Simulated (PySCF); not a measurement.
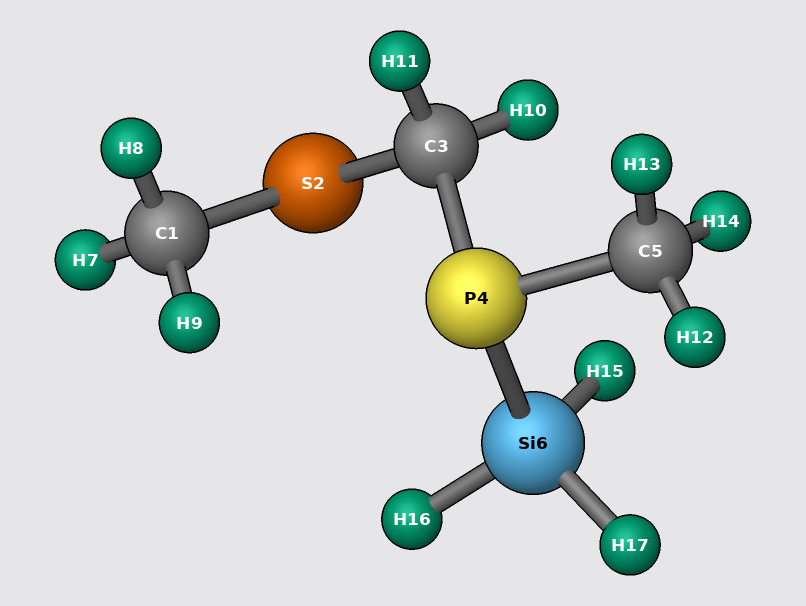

The geometry was computed by an optimisation with PBE0-D3(BJ)/def2-SVP. No frequency run is at hand to confirm it as a minimum. Method: GIAO CAM-B3LYP/pcSseg-1 NMR shielding, non-relativistic, gas phase (PySCF 2.14.0). Principal shieldings σ11 ≤ σ22 ≤ σ33, span Ω = σ33 − σ11, skew κ = 3(σiso − σ22)/Ω.

Give the shielding tensors of the Si atoms.

| atom | σ11 | σ22 | σ33 | σiso | Ω | κ |
| --- | --- | --- | --- | --- | --- | --- |
| Si6 | 358.9 | 406.8 | 454.2 | 406.6 | 95.2 | 0.00 |

Shieldings and span in ppm.

Run time: the CAM-B3LYP/pcSseg-1 NMR shielding run behind this (17 atoms in its input) took 28 s on one thread of Arm Neoverse V2, with a peak memory of 0.96 GiB. The host was shared with other jobs.
